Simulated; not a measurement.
KYAgC6N6, 60 atoms, a = 11.91 Å, b = 11.91 Å, c = 11.91 Å, α = 90.00°, β = 90.00°, γ = 90.00°.

Space group F-43m; a structure generated by program, which may or may not match a known phase; spin-polarised.

Level of theory: DFT PBE, scalar-relativistic, plane waves, PAW.

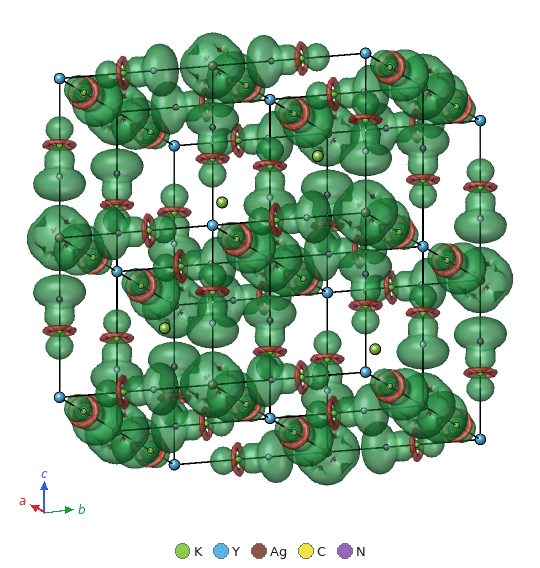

KYAgC6N6. Isosurfaces of the spin density at +0.004 (green) and −0.004 e/Å³ (red), seen at an oblique angle. Sticks mark near contacts.

In a PAW calculation such maps are meaningful between the atoms, not at the nuclei.

### Where is the spin, and how is it ordered?

The largest spin moments sit on Ag: +0.5 μB (×4) in one cell of 60 atoms: parallel main moments, as they must be, since the calculation's own cell holds one magnetic site. The cell of the calculation (15 atoms) carries 1.0 μB of net spin moment.

Cost: the run behind this (15 atoms in its input, 2 SCF iterations) took 19 min on one thread of Arm Neoverse N1, with a peak memory of 2.1 GiB. The host was shared, and the program was a development build.
